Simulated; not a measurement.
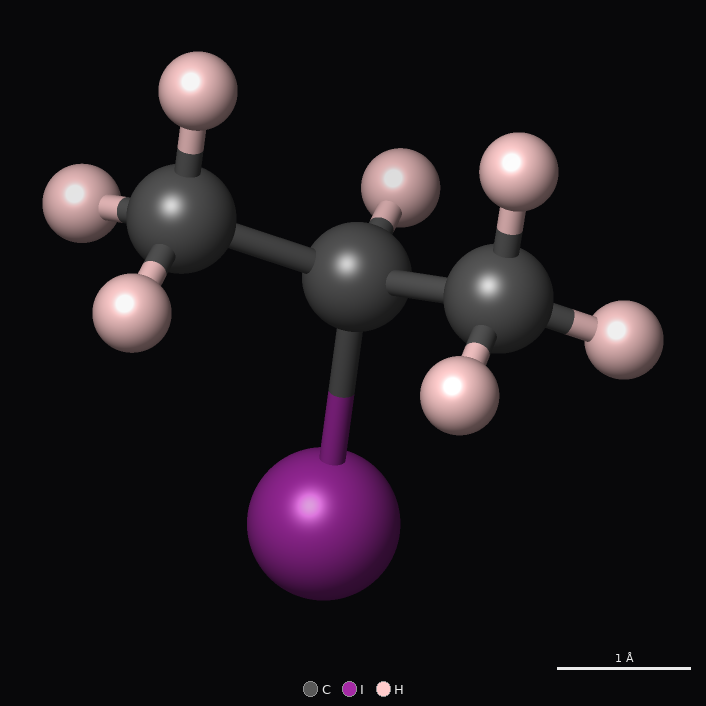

A ball-and-stick model of a molecule.

The computed structure is the end point of a PBE0-D4/def2-TZVP optimisation.

Identify the structure.

Formula C3H7I. Its SMILES string is `CC(C)I`. It has no ring. Among its groups: C–I bond. The point group is Cs. Coordination: 3 C tetrahedral.

The parts below concern this one geometry. Atoms keep their numbers from picture to picture.

**Geometry**

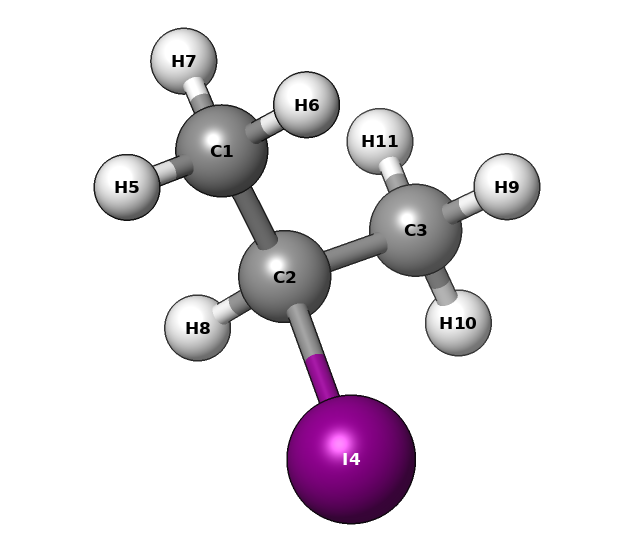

Atoms carry their numbers in the input.

List the bonds and their lengths.

```
  bond  length (Å)   order
 C1–C2       1.510  single
 C1–H5       1.090  single
 C1–H6       1.092  single
 C1–H7       1.096  single
 C2–C3       1.510  single
 C2–I4       2.172  single
 C2–H8       1.090  single
 C3–H9       1.092  single
C3–H10       1.090  single
C3–H11       1.096  single
```

**Charges**

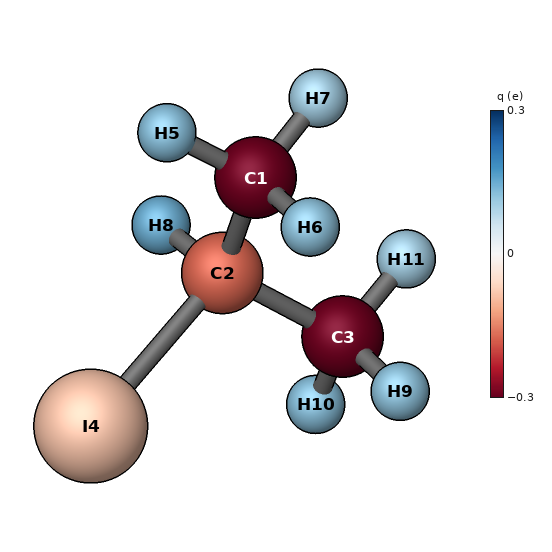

Atoms are coloured by their Mulliken charges. Method: RKS ωB97M-V/def2-TZVPP, core potentials on I.

List the Mulliken charges.

| atom | value (e) |
| --- | --- |
| C1 | −0.29 |
| C2 | −0.17 |
| C3 | −0.29 |
| I4 | −0.08 |
| H5 | 0.13 |
| H6 | 0.12 |
| H7 | 0.10 |
| H8 | 0.15 |
| H9 | 0.12 |
| H10 | 0.13 |
| H11 | 0.10 |

**Electronic properties**

Properties computed with RKS PBE-D4/def2-TZVPP, core potentials on I.

> Give the HOMO energy (Kohn–Sham orbital) at this level.

−6.01 eV.

> Give the dipole moment at this level.

2.16 D.

> Give the dispersion correction at this level.

−22.3 kJ/mol.

> Give the HOMO–LUMO gap at this level.

4.37 eV.

**Thermal motion**

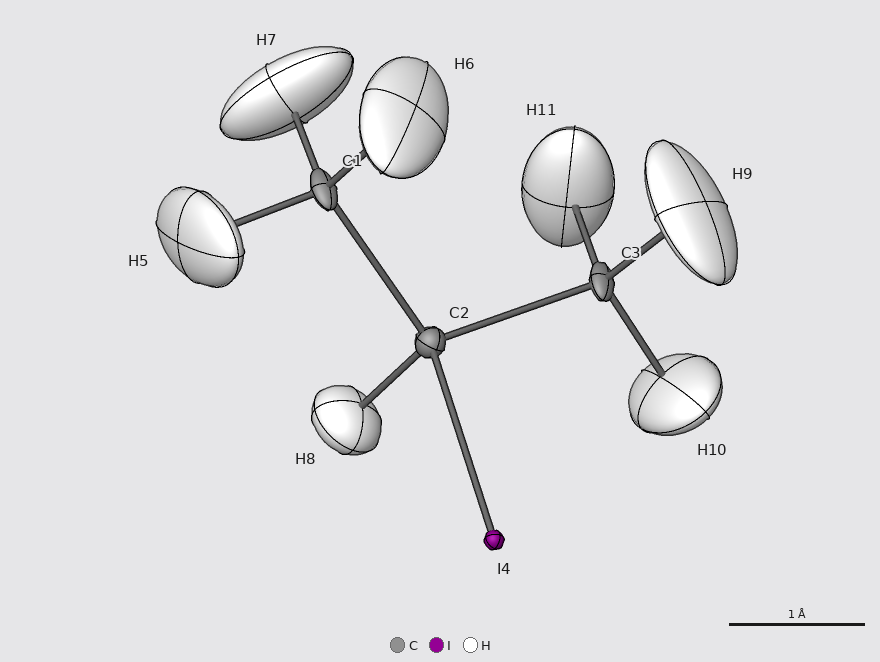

Displacement ellipsoids at the 50 % level, enlarged 1.5 times, from the internal vibrations of the free molecule (harmonic, no overall translation or rotation; no half-axis is drawn under 0.075 Å). Vibrations computed with RKS PBE0-D4/def2-TZVP, core potentials on I. Temperature: 400 K.

> Which atom has the largest mean-square displacement?

H6, H9, with U_eq = 0.0322 Å².

> Does H9 move more along its bond or across it?

Across it: the root-mean-square amplitude is 0.075 Å along the bond and up to 0.260 Å across, since bending and torsion are softer than stretching.

List U_eq and the three principal root-mean-square amplitudes for each kind of atom.

```
   atom  U_eq (Å²)   rms amplitudes (Å)
 C1, C3     0.0030  0.024, 0.045, 0.080
     C2     0.0027  0.050, 0.051, 0.053
     I4    0.00011  0.003, 0.008, 0.016
H5, H10     0.0293  0.083, 0.154, 0.239
 H6, H9     0.0322  0.074, 0.153, 0.260
H7, H11     0.0299  0.101, 0.146, 0.241
     H8     0.0130  0.087, 0.123, 0.128
```

Mulliken values depend strongly on the basis set and can even reverse the polarity of a bond.

Wall times with 11 atoms in the input: PBE-D4/def2-TZVPP single point, 2 s; wB97M-V/def2-TZVPP single point, 9 s; PBE0-D4/def2-TZVP relaxation, 19 s; PBE0-D4/def2-TZVP vibrational analysis, 2 min. They ran on 4 threads of Arm Neoverse V2. Launch command: `dft run in.yaml --threads 4 --pin off --events-out ev --progress --plain --max-ram 10444MiB`. Each time covers all that its run computed. The hosts were shared with other jobs. The program was a development build.
